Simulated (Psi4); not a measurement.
**HfH4 (SMILES [H][Hf]([H])([H])[H]): SCAN/def2-QZVP (density fitting, core potential, sweep point 5)**

Aim: the vertical ionisation energy of HfH4 at SCAN/def2-QZVP (density fitting, core potential, sweep point 5), from 2 runs. 

The results are computed with Psi4 1.11.

**1. The molecule**

The species is HfH4 (5 atoms), meant as a singlet with charge 0. SMILES: `[H][Hf]([H])([H])[H]`. Geometry: a GFN2-xTB relaxation, a rough one for these elements and not checked as a minimum.

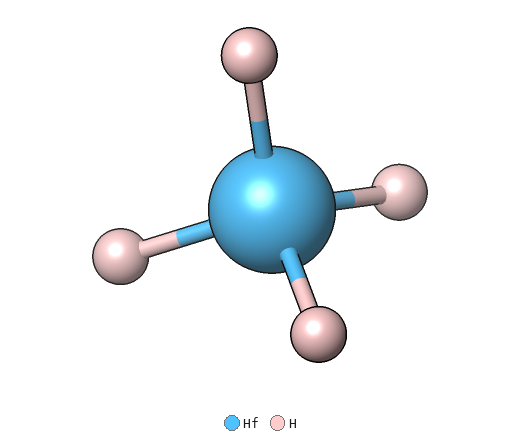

The structure, seen from a chosen angle (hafnium blue, hydrogen pink).

**2. The energy at SCAN/def2-QZVP (density fitting, core potential, sweep point 5)**

job.inp reads:

```
memory 1600 mb

molecule {
  0 1
  Hf     0.00013228     0.00034015    -0.00026456
  H      0.01970984    -0.03356154     3.52169361
  H      3.31310564     0.01942638    -1.19266285
  H     -1.67429735     2.88253154    -1.13738836
  H     -1.65865041    -2.86875544    -1.19137784
  units au
  symmetry c1
}

set globals {
  basis def2-QZVP
  puream true
  scf_type df
  dft_radial_points 99
  dft_spherical_points 590
}

result = energy("scan")
print_variables()
```

Launch:

```bash
psi4 -i job.inp -o job.out -n 1
```

job.out:

```text
[...]
    !!!  WARNING: ECP capability is in beta. Please check occupations closely.  !!!
[...]
  Running in c1 symmetry.
[...]
  Nuclear repulsion =   14.673090968919292
[...]
  Multiplicity = 1
[...]
  Nalpha       = 8
  Nbeta        = 8
[...]
    Number of basis functions: 192
[...]
   @DF-RKS iter   1:   -50.27500621284086   -6.16057e-01   1.55491e-03 DIIS/ADIIS
[...]
   @DF-RKS iter   7:   -50.34705846388431   -4.06014e-07   2.63207e-07 DIIS
[...]
    Orbital Energies [Eh]
    ---------------------
    Doubly Occupied:
       1A     -2.455662     2A     -1.304371     3A     -1.304356
       4A     -1.304346     5A     -0.323448     6A     -0.274056
       7A     -0.274038     8A     -0.274015
[...]
  @DF-RKS Final Energy:   -50.34705846388431
   => Energetics <=
    Nuclear Repulsion Energy =             14.6730909689192917
    One-Electron Energy =                -110.2566946507111254
    Two-Electron Energy =                  52.5675273114401165
    DFT Exchange-Correlation Energy =      -7.3309820935325956
    Empirical Dispersion Energy =           0.0000000000000000
    VV10 Nonlocal Energy =                  0.0000000000000000
    Total Energy =                        -50.3470584638843093
[...]
 Multipole Moments:
 ------------------------------------------------------------------------------------
     Multipole            Electronic (a.u.)      Nuclear  (a.u.)        Total (a.u.)
 ------------------------------------------------------------------------------------
 L = 1.  Multiply by 2.5417464519 to convert [e a0] to [Debye]
 Dipole X            :          0.0010598           -0.0006034            0.0004564
 Dipole Y            :          0.0020210           -0.0015689            0.0004520
 Dipole Z            :         -0.0015202            0.0012069           -0.0003134
 Magnitude           :                                                    0.0007147
[...]
```

It took 30 s on 1 thread of Intel Xeon 6975P-C (Granite Rapids), shared host; peak memory 1.3 GiB.

**3. The doublet cation at the same level**

calc.dat reads:

```
memory 1600 mb

molecule {
  1 2
  Hf     0.00013228     0.00034015    -0.00026456
  H      0.01970984    -0.03356154     3.52169361
  H      3.31310564     0.01942638    -1.19266285
  H     -1.67429735     2.88253154    -1.13738836
  H     -1.65865041    -2.86875544    -1.19137784
  units bohr
  symmetry c1
}

set basis def2-QZVP
set reference uks
set puream true
set scf_type df
set dft_radial_points 99
set dft_spherical_points 590
set maxiter 150

energy("scan")
print_variables()
```

Launch:

```bash
psi4 calc.dat calc.out -n 1
```

calc.out:

```text
[...]
    !!!  WARNING: ECP capability is in beta. Please check occupations closely.  !!!
[...]
  Running in c1 symmetry.
[...]
  Nuclear repulsion =   14.673090968919292
[...]
  Multiplicity = 2
[...]
  Nalpha       = 8
  Nbeta        = 7
[...]
    Number of basis functions: 192
[...]
   @DF-UKS iter   1:   -49.92367889324785   -2.64729e-01   1.10827e-03 DIIS/ADIIS
[...]
   @DF-UKS iter  25:   -49.96297765649946   -4.41077e-08   2.97051e-07 DIIS
[...]
   @S^2 Observed:                7.647420175E-01
[...]
    Orbital Energies [Eh]
    ---------------------
    Alpha Occupied:
       1A     -2.717634     2A     -1.568620     3A     -1.568594
       4A     -1.558471     5A     -0.576474     6A     -0.538225
       7A     -0.533775     8A     -0.533734
    Alpha Virtual:
       9A     -0.352043    10A     -0.349136    11A     -0.302431
      12A     -0.297095    13A     -0.297035    14A     -0.124065
      15A     -0.080870    16A     -0.079262    17A     -0.079207
      18A     -0.074590    19A     -0.011489    20A     -0.009197
      21A      0.002544    22A      0.002610    23A      0.004321
      24A      0.064151    25A      0.064225    26A      0.067063
[...]
  @DF-UKS Final Energy:   -49.96297765649946
   => Energetics <=
    Nuclear Repulsion Energy =             14.6730909689192917
    One-Electron Energy =                -106.1785777833528641
    Two-Electron Energy =                  48.5670823266402749
    DFT Exchange-Correlation Energy =      -7.0245731687061683
    Empirical Dispersion Energy =           0.0000000000000000
    VV10 Nonlocal Energy =                  0.0000000000000000
    Total Energy =                        -49.9629776564994614
[...]
 Multipole Moments:
 ------------------------------------------------------------------------------------
     Multipole            Electronic (a.u.)      Nuclear  (a.u.)        Total (a.u.)
 ------------------------------------------------------------------------------------
 L = 1.  Multiply by 2.5417464519 to convert [e a0] to [Debye]
 Dipole X            :         -0.0003025           -0.0006034           -0.0009059
 Dipole Y            :          0.0020533           -0.0015689            0.0004844
 Dipole Z            :         -0.0010159            0.0012069            0.0001909
 Magnitude           :                                                    0.0010449
[...]
```

Wall time 2.3 min (1 thread of Intel Xeon 6975P-C (Granite Rapids), shared host); peak memory 1.3 GiB.

**4. Results**

At SCAN/def2-QZVP (density fitting, core potential, sweep point 5):

| quantity | value |
| --- | --- |
| singlet HfH4: total energy | -50.34706 Eh |
| singlet HfH4: dipole moment | 0.00 D |
| singlet HfH4: HOMO energy | -7.46 eV |
| singlet HfH4: LUMO energy | -2.88 eV |
| singlet HfH4: HOMO–LUMO gap | 4.57 eV |
| doublet cation: total energy | -49.96298 Eh |
| doublet cation: HOMO energy (highest over α and β) | -13.69 eV |
| doublet cation: LUMO energy (lowest over α and β) | -13.48 eV |
| doublet cation: ⟨S²⟩ | 0.765 |
| vertical ionisation energy (to the doublet cation) | 10.451 eV |

In words: Removing an electron at fixed nuclei costs 10.45 eV (241 kcal/mol). −ε(HOMO) before ionisation, 7.46 eV, is 3.00 eV below this ionisation energy.
